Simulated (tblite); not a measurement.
# C₅H₁₆NPSi: geometry relaxation (part 3 of 4)

C₅H₁₆NPSi; GFN2-xTB geometry optimisation, gas phase (tblite 0.8.0). It belongs to a series of runs on one base structure; here: H on N replaced by tBu.

Geometry of the input (Å):
```
C  0.8565  -1.5021  0.3158
N  0.3926  -0.1599  0.6423
Si 1.6253  0.9647  0.0475
P  3.4055  -0.0032  -0.7989
C  -0.9552  0.1166  0.2694
C  -1.9332  -0.8363  0.9308
C  -1.2004  -0.0891  -1.2416
C  -1.3907  1.5203  0.6836
H  0.3443  -2.2873  0.9290
H  1.9290  -1.5155  0.5701
H  0.7514  -1.7263  -0.7694
H  0.9801  1.6757  -1.1015
H  1.9683  1.9971  1.0571
H  4.4422  1.0175  -0.9539
H  3.8484  -1.1458  -0.0377
H  -1.8661  -0.7107  2.0594
H  -1.7849  -1.8750  0.6078
H  -2.9449  -0.5236  0.5726
H  -1.0926  -1.1687  -1.4389
H  -2.2830  0.1546  -1.4133
H  -0.5625  0.5524  -1.8579
H  -0.7268  1.9214  1.4852
H  -1.3918  2.2257  -0.1734
H  -2.4233  1.4174  1.1239
```

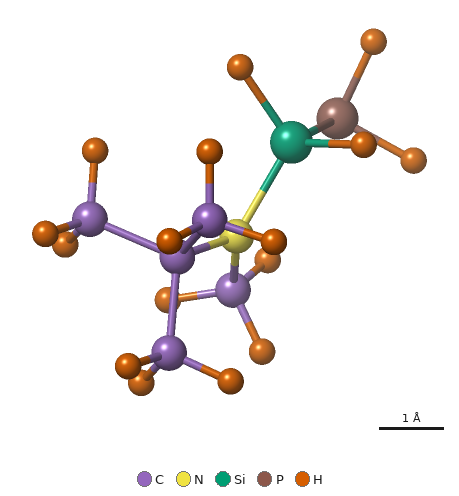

Fig. 1: The geometry at step 94 of the log (ball-and-stick view, seen at a tilt).

Trajectory as extended XYZ, continued
```
24
Properties=species:S:1:pos:R:3:forces:R:3 step=73 energy=-709.27457
C     0.7594   -1.6574    0.2423    0.0310  -0.0150  -0.0030
N     0.4225   -0.2494    0.2369    0.0250  -0.0110  -0.0300
Si    1.6256    0.9424   -0.0396    0.0180   0.0120   0.0200
P     3.5195   -0.0968   -0.6526   -0.0490  -0.0460   0.0270
C    -1.0028    0.0648    0.1338   -0.0020  -0.0270  -0.0360
C    -1.8339   -0.8688    1.0246   -0.0110   0.0060  -0.0060
C    -1.4499   -0.0602   -1.3293   -0.0140   0.0010  -0.0240
C    -1.2588    1.4951    0.6094    0.0200  -0.0340  -0.0050
H     0.5152   -2.1206    1.2017   -0.0390   0.0080  -0.0080
H     1.8323   -1.7722    0.0865    0.0240   0.0020  -0.0090
H     0.2508   -2.2012   -0.5572   -0.0220  -0.0100   0.0210
H     1.3427    1.8720   -1.1463    0.0070  -0.0050  -0.0350
H     1.8199    1.7410    1.1845    0.0250   0.0280  -0.0100
H     4.1903    1.0663   -0.9607   -0.0050   0.0410   0.0470
H     4.0508   -0.1429    0.6203    0.0170   0.0040  -0.0150
H    -1.4595   -0.8430    2.0454    0.0180  -0.0160  -0.0140
H    -1.8228   -1.8947    0.6674    0.0230   0.0180  -0.0070
H    -2.8668   -0.5305    1.0367   -0.0170   0.0010  -0.0180
H    -1.2943   -1.0672   -1.7089   -0.0140  -0.0140   0.0570
H    -2.5043    0.1839   -1.4300    0.0010   0.0030   0.0030
H    -0.8674    0.6220   -1.9433   -0.0300   0.0240  -0.0010
H    -0.9100    1.6107    1.6307   -0.0240   0.0290   0.0190
H    -0.7456    2.2181   -0.0131    0.0020   0.0050  -0.0190
H    -2.3245    1.7085    0.5687    0.0180  -0.0020   0.0450
24
Properties=species:S:1:pos:R:3:forces:R:3 step=77 energy=-709.27958
C     0.7635   -1.6635    0.2317   -0.0180   0.0240  -0.0050
N     0.4268   -0.2559    0.2166   -0.0090   0.0210  -0.0240
Si    1.6236    0.9439   -0.0516    0.0050  -0.0040  -0.0140
P     3.5259   -0.0988   -0.6208    0.0340   0.0380   0.0140
C    -0.9993    0.0598    0.1298   -0.0060   0.0640   0.0270
C    -1.8306   -0.8719    1.0213    0.0100   0.0060  -0.0250
C    -1.4648   -0.0503   -1.3290    0.0080  -0.0040   0.0380
C    -1.2470    1.4879    0.6164   -0.0090   0.0710   0.0140
H     0.5520   -2.1093    1.2058   -0.0260  -0.0190   0.0320
H     1.8277   -1.7814    0.0345    0.0690  -0.0130   0.0010
H     0.2226   -2.2182   -0.5369   -0.0300  -0.0160  -0.0200
H     1.3628    1.8315   -1.1998   -0.0160   0.0170   0.0130
H     1.8011    1.7746    1.1564    0.0060  -0.0040  -0.0570
H     4.1999    1.0711   -0.9094   -0.0330  -0.0220   0.0310
H     4.0321   -0.1376    0.6609    0.0210  -0.0260   0.0160
H    -1.4679   -0.8319    2.0470   -0.0260  -0.0070  -0.0440
H    -1.8004   -1.9005    0.6746   -0.0030   0.0010   0.0000
H    -2.8670   -0.5409    1.0049    0.0240  -0.0400   0.0410
H    -1.3107   -1.0550   -1.7143    0.0050  -0.0030   0.0110
H    -2.5223    0.1888   -1.4112    0.0210   0.0130  -0.0070
H    -0.8914    0.6449   -1.9375   -0.0480  -0.0230  -0.0270
H    -0.8756    1.6169    1.6290    0.0060  -0.0360  -0.0090
H    -0.7588    2.2169   -0.0211    0.0100  -0.0210  -0.0140
H    -2.3141    1.6987    0.6106    0.0050  -0.0170   0.0080
24
Properties=species:S:1:pos:R:3:forces:R:3 step=81 energy=-709.28259
C     0.7669   -1.6665    0.2316   -0.0060  -0.0050  -0.0010
N     0.4271   -0.2591    0.1957    0.0020  -0.0040   0.0210
Si    1.6221    0.9427   -0.0636    0.0100  -0.0120  -0.0190
P     3.5332   -0.0920   -0.6064    0.0110  -0.0410  -0.0060
C    -0.9984    0.0632    0.1248   -0.0100  -0.0270  -0.0210
C    -1.8257   -0.8723    1.0146   -0.0040  -0.0100   0.0120
C    -1.4779   -0.0441   -1.3287   -0.0150   0.0080  -0.0220
C    -1.2377    1.4903    0.6181   -0.0010  -0.0370  -0.0010
H     0.5583   -2.1037    1.2120   -0.0010   0.0310   0.0090
H     1.8335   -1.7846    0.0324   -0.0260  -0.0040   0.0050
H     0.2212   -2.2359   -0.5241    0.0010   0.0190  -0.0310
H     1.3656    1.8235   -1.2169   -0.0200   0.0210   0.0040
H     1.7981    1.7802    1.1380   -0.0010   0.0170  -0.0270
H     4.1983    1.0835   -0.8752    0.0180   0.0240   0.0260
H     4.0212   -0.1444    0.6817    0.0200  -0.0080   0.0160
H    -1.4691   -0.8257    2.0402    0.0110  -0.0090   0.0210
H    -1.7887   -1.9030    0.6758    0.0110   0.0020  -0.0270
H    -2.8648   -0.5532    0.9985   -0.0090  -0.0040   0.0140
H    -1.3286   -1.0475   -1.7198    0.0120   0.0020   0.0270
H    -2.5350    0.1972   -1.4013   -0.0180  -0.0040   0.0110
H    -0.9188    0.6534   -1.9462    0.0110  -0.0120  -0.0240
H    -0.8474    1.6100    1.6238    0.0160   0.0120   0.0010
H    -0.7594    2.2144   -0.0316   -0.0130   0.0130   0.0190
H    -2.3056    1.6934    0.6347    0.0000   0.0280  -0.0050
24
Properties=species:S:1:pos:R:3:forces:R:3 step=85 energy=-709.28480
C     0.7673   -1.6666    0.2296   -0.0030   0.0080   0.0000
N     0.4276   -0.2595    0.1875   -0.0030   0.0150  -0.0080
Si    1.6230    0.9402   -0.0795    0.0080   0.0100   0.0140
P     3.5429   -0.0935   -0.5976    0.0010   0.0030  -0.0080
C    -0.9989    0.0637    0.1221   -0.0070   0.0060   0.0110
C    -1.8238   -0.8761    1.0111   -0.0040  -0.0020   0.0050
C    -1.4872   -0.0385   -1.3292    0.0060  -0.0170   0.0110
C    -1.2334    1.4885    0.6225   -0.0010   0.0160   0.0040
H     0.5613   -2.0921    1.2153   -0.0190  -0.0130  -0.0090
H     1.8335   -1.7887    0.0314   -0.0140   0.0140  -0.0030
H     0.2224   -2.2386   -0.5254   -0.0020   0.0120   0.0060
H     1.3632    1.8182   -1.2346   -0.0080   0.0000  -0.0110
H     1.7967    1.7973    1.1100   -0.0030  -0.0060  -0.0240
H     4.2021    1.0929   -0.8355    0.0290  -0.0030   0.0140
H     4.0164   -0.1639    0.6963   -0.0070  -0.0010   0.0080
H    -1.4763   -0.8248    2.0403    0.0280  -0.0200  -0.0110
H    -1.7751   -1.9058    0.6699    0.0010   0.0040   0.0020
H    -2.8660   -0.5672    0.9905   -0.0010   0.0050  -0.0040
H    -1.3352   -1.0439   -1.7128   -0.0210  -0.0100  -0.0190
H    -2.5459    0.2015   -1.3918    0.0110  -0.0180  -0.0040
H    -0.9331    0.6556   -1.9560    0.0030  -0.0110   0.0170
H    -0.8190    1.6128    1.6180   -0.0010  -0.0090   0.0070
H    -0.7736    2.2157   -0.0366    0.0110   0.0160  -0.0030
H    -2.3006    1.6927    0.6624   -0.0040   0.0000   0.0030
24
Properties=species:S:1:pos:R:3:forces:R:3 step=90 energy=-709.28611
C     0.7635   -1.6613    0.2258    0.0020  -0.0050  -0.0040
N     0.4280   -0.2535    0.1906    0.0040  -0.0040   0.0130
Si    1.6246    0.9421   -0.0910   -0.0080   0.0050  -0.0120
P     3.5489   -0.0947   -0.5923   -0.0060   0.0180   0.0070
C    -0.9991    0.0666    0.1262    0.0010  -0.0040  -0.0170
C    -1.8228   -0.8780    1.0113    0.0160   0.0010  -0.0010
C    -1.4852   -0.0416   -1.3251   -0.0130   0.0030  -0.0140
C    -1.2341    1.4918    0.6277    0.0000  -0.0120  -0.0030
H     0.5600   -2.0924    1.2099   -0.0050   0.0010  -0.0090
H     1.8271   -1.7864    0.0192    0.0070   0.0060   0.0070
H     0.2119   -2.2267   -0.5286   -0.0030  -0.0050  -0.0080
H     1.3609    1.8099   -1.2532    0.0030  -0.0080  -0.0190
H     1.7923    1.8151    1.0845    0.0060   0.0090   0.0170
H     4.2177    1.0911   -0.8096    0.0170  -0.0090   0.0110
H     4.0065   -0.1793    0.7075   -0.0180   0.0000  -0.0050
H    -1.4750   -0.8293    2.0402   -0.0030   0.0000   0.0070
H    -1.7656   -1.9067    0.6690   -0.0110   0.0000  -0.0080
H    -2.8672   -0.5755    0.9834    0.0210   0.0050   0.0280
H    -1.3366   -1.0469   -1.7113    0.0070  -0.0020   0.0130
H    -2.5437    0.1955   -1.3896   -0.0150   0.0110  -0.0040
H    -0.9306    0.6522   -1.9510    0.0020  -0.0020  -0.0040
H    -0.8061    1.6147    1.6180   -0.0100   0.0010  -0.0030
H    -0.7852    2.2221   -0.0370    0.0000  -0.0110   0.0120
H    -2.3018    1.6907    0.6832    0.0070   0.0030  -0.0040
24
Properties=species:S:1:pos:R:3:forces:R:3 step=94 energy=-709.28703
C     0.7615   -1.6602    0.2244    0.0080   0.0020  -0.0080
N     0.4280   -0.2517    0.1884   -0.0060   0.0050  -0.0310
Si    1.6235    0.9453   -0.0975    0.0110   0.0040   0.0350
P     3.5526   -0.0880   -0.5879    0.0060  -0.0130   0.0000
C    -0.9993    0.0671    0.1230   -0.0140  -0.0020   0.0220
C    -1.8175   -0.8793    1.0107   -0.0210  -0.0130   0.0180
C    -1.4929   -0.0440   -1.3264    0.0130   0.0070   0.0160
C    -1.2326    1.4915    0.6272   -0.0070   0.0060   0.0080
H     0.5513   -2.0902    1.2076    0.0150   0.0010  -0.0090
H     1.8263   -1.7831    0.0226    0.0000  -0.0130   0.0070
H     0.2110   -2.2271   -0.5308    0.0200   0.0160  -0.0070
H     1.3624    1.8074   -1.2643   -0.0010  -0.0060  -0.0140
H     1.7960    1.8198    1.0793   -0.0140  -0.0090  -0.0190
H     4.2301    1.0946   -0.7929    0.0030   0.0030   0.0070
H     4.0037   -0.1829    0.7135   -0.0290   0.0010  -0.0030
H    -1.4651   -0.8393    2.0386    0.0200   0.0030  -0.0070
H    -1.7688   -1.9058    0.6602   -0.0040   0.0010   0.0010
H    -2.8607   -0.5738    0.9954   -0.0050   0.0170   0.0120
H    -1.3457   -1.0514   -1.7085   -0.0020   0.0100   0.0060
H    -2.5520    0.1948   -1.3876    0.0200   0.0030   0.0020
H    -0.9379    0.6469   -1.9549   -0.0070   0.0010  -0.0160
H    -0.8066    1.6116    1.6191   -0.0090  -0.0080  -0.0100
H    -0.7794    2.2229   -0.0333   -0.0060  -0.0130   0.0020
H    -2.2997    1.6947    0.6823    0.0090  -0.0050  -0.0140
24
Properties=species:S:1:pos:R:3:forces:R:3 step=98 energy=-709.28814
C     0.7604   -1.6581    0.2176    0.0140   0.0020  -0.0010
N     0.4271   -0.2499    0.1770    0.0140  -0.0080   0.0140
Si    1.6230    0.9475   -0.1070   -0.0040  -0.0120  -0.0510
P     3.5597   -0.0843   -0.5774   -0.0120   0.0030   0.0000
C    -1.0013    0.0669    0.1226    0.0180   0.0030  -0.0200
C    -1.8132   -0.8819    1.0141    0.0110   0.0240  -0.0120
C    -1.4991   -0.0428   -1.3250   -0.0040  -0.0010  -0.0120
C    -1.2309    1.4898    0.6295    0.0030  -0.0040  -0.0040
H     0.5545   -2.0871    1.2022    0.0050   0.0100  -0.0030
H     1.8242   -1.7824    0.0141    0.0150  -0.0120  -0.0100
H     0.2064   -2.2253   -0.5339    0.0220   0.0010  -0.0180
H     1.3617    1.7942   -1.2877    0.0100  -0.0130   0.0180
H     1.7886    1.8313    1.0606   -0.0100   0.0150   0.0100
H     4.2511    1.0947   -0.7610   -0.0270  -0.0010   0.0020
H     3.9808   -0.1842    0.7321   -0.0070  -0.0180   0.0210
H    -1.4486   -0.8438    2.0374    0.0130  -0.0140   0.0030
H    -1.7678   -1.9063    0.6570   -0.0200   0.0010   0.0170
H    -2.8548   -0.5716    1.0105   -0.0140   0.0020   0.0100
H    -1.3550   -1.0502   -1.7072    0.0010  -0.0070   0.0040
H    -2.5575    0.1968   -1.3843   -0.0080   0.0070   0.0100
H    -0.9475    0.6455   -1.9597    0.0050   0.0060   0.0120
H    -0.8003    1.6038    1.6188   -0.0040   0.0120   0.0330
H    -0.7775    2.2208   -0.0299    0.0100   0.0070  -0.0190
H    -2.2958    1.6964    0.6875   -0.0310  -0.0020  -0.0040
24
Properties=species:S:1:pos:R:3:forces:R:3 step=103 energy=-709.28997
C     0.7634   -1.6549    0.2033   -0.0010   0.0000  -0.0050
N     0.4308   -0.2464    0.1681   -0.0110   0.0050   0.0010
Si    1.6236    0.9506   -0.1270   -0.0020   0.0080   0.0270
P     3.5664   -0.0808   -0.5579    0.0070  -0.0320   0.0070
C    -0.9994    0.0681    0.1214   -0.0050  -0.0050   0.0290
C    -1.8051   -0.8813    1.0187   -0.0020  -0.0210   0.0160
C    -1.5067   -0.0437   -1.3226    0.0060   0.0000   0.0210
C    -1.2311    1.4896    0.6327    0.0040   0.0080  -0.0060
H     0.5583   -2.0791    1.1895    0.0040  -0.0350  -0.0120
H     1.8255   -1.7887   -0.0048    0.0070   0.0320   0.0000
H     0.2050   -2.2168   -0.5490    0.0110  -0.0170   0.0040
H     1.3764    1.7749   -1.3229   -0.0080   0.0230  -0.0160
H     1.7748    1.8508    1.0330   -0.0160  -0.0050  -0.0280
H     4.2653    1.0971   -0.7199   -0.0260  -0.0040   0.0200
H     3.9490   -0.1935    0.7635    0.0060  -0.0030  -0.0080
H    -1.4179   -0.8631    2.0346    0.0030   0.0170   0.0040
H    -1.7809   -1.9036    0.6536   -0.0010  -0.0050  -0.0130
H    -2.8449   -0.5632    1.0426    0.0220   0.0200   0.0010
H    -1.3659   -1.0544   -1.6974   -0.0100   0.0090  -0.0220
H    -2.5650    0.1990   -1.3752    0.0060  -0.0040   0.0050
H    -0.9564    0.6414   -1.9619    0.0010  -0.0010   0.0040
H    -0.8097    1.6004    1.6282   -0.0150   0.0070  -0.0310
H    -0.7692    2.2188   -0.0241   -0.0070   0.0120   0.0130
H    -2.2979    1.6983    0.6816    0.0280  -0.0110  -0.0110
24
Properties=species:S:1:pos:R:3:forces:R:3 step=107 energy=-709.29207
C     0.7708   -1.6511    0.1835   -0.0090  -0.0100   0.0080
N     0.4339   -0.2432    0.1616    0.0010  -0.0230  -0.0090
Si    1.6218    0.9529   -0.1551   -0.0260  -0.0060  -0.0560
P     3.5731   -0.0863   -0.5303   -0.0110   0.0210   0.0170
C    -0.9964    0.0678    0.1240    0.0030  -0.0060  -0.0130
C    -1.7927   -0.8828    1.0275   -0.0060   0.0120   0.0090
C    -1.5148   -0.0420   -1.3163    0.0080  -0.0040  -0.0010
C    -1.2288    1.4890    0.6356    0.0010  -0.0100  -0.0040
H     0.5715   -2.0840    1.1667    0.0110  -0.0310   0.0080
H     1.8321   -1.7786   -0.0320    0.0050   0.0170   0.0100
H     0.2118   -2.2134   -0.5673   -0.0100  -0.0030  -0.0240
H     1.3788    1.7498   -1.3737    0.0150  -0.0010   0.0060
H     1.7444    1.8824    0.9787    0.0100   0.0320   0.0310
H     4.2815    1.0920   -0.6470   -0.0220  -0.0160   0.0140
H     3.8977   -0.2167    0.8052    0.0200  -0.0060  -0.0100
H    -1.3850   -0.8709    2.0347    0.0050  -0.0160   0.0230
H    -1.7910   -1.9024    0.6540    0.0320   0.0000  -0.0040
H    -2.8263   -0.5511    1.0741   -0.0230   0.0160   0.0070
H    -1.3814   -1.0518   -1.6969   -0.0050   0.0070  -0.0020
H    -2.5731    0.2043   -1.3609    0.0230   0.0010   0.0030
H    -0.9647    0.6416   -1.9578   -0.0180   0.0020   0.0050
H    -0.8082    1.6011    1.6296    0.0240   0.0050   0.0180
H    -0.7719    2.2219   -0.0199   -0.0030   0.0050  -0.0090
H    -2.2950    1.6913    0.6898   -0.0230   0.0140  -0.0260
24
Properties=species:S:1:pos:R:3:forces:R:3 step=111 energy=-709.29309
C     0.7735   -1.6517    0.1786   -0.0050  -0.0030  -0.0070
N     0.4350   -0.2440    0.1570   -0.0060   0.0030   0.0000
Si    1.6184    0.9548   -0.1685    0.0000   0.0060   0.0340
P     3.5731   -0.0848   -0.5205   -0.0090  -0.0030   0.0000
C    -0.9951    0.0672    0.1243   -0.0030   0.0060   0.0090
C    -1.7889   -0.8832    1.0310    0.0030   0.0040   0.0040
C    -1.5199   -0.0428   -1.3134   -0.0030   0.0020   0.0010
C    -1.2274    1.4892    0.6355   -0.0020   0.0050  -0.0010
H     0.5711   -2.0889    1.1597    0.0040  -0.0130  -0.0070
H     1.8370   -1.7729   -0.0304   -0.0040  -0.0030   0.0040
H     0.2204   -2.2132   -0.5781    0.0010   0.0030  -0.0060
H     1.3890    1.7453   -1.3930   -0.0010  -0.0060  -0.0010
H     1.7387    1.8945    0.9621   -0.0040  -0.0080  -0.0180
H     4.2786    1.0948   -0.6148    0.0080   0.0120   0.0010
H     3.8873   -0.2305    0.8155    0.0010  -0.0010  -0.0010
H    -1.3717   -0.8824    2.0351   -0.0050  -0.0020  -0.0020
H    -1.7931   -1.9001    0.6488    0.0100   0.0120   0.0090
H    -2.8204   -0.5440    1.0889    0.0050  -0.0110   0.0050
H    -1.3930   -1.0526   -1.6951    0.0060  -0.0040  -0.0010
H    -2.5769    0.2069   -1.3517   -0.0100   0.0000   0.0020
H    -0.9746    0.6399   -1.9591    0.0060   0.0080   0.0010
H    -0.8065    1.6035    1.6302    0.0000  -0.0050  -0.0110
H    -0.7714    2.2233   -0.0200    0.0020  -0.0090  -0.0090
H    -2.2947    1.6916    0.6858    0.0050   0.0060  -0.0080
```

Run time: the GFN2-xTB geometry optimisation behind this (24 atoms in its input) took 1.2 s of wall time on one thread of Arm Neoverse V2, with a peak memory of 0.18 GiB. The host was shared with other jobs.
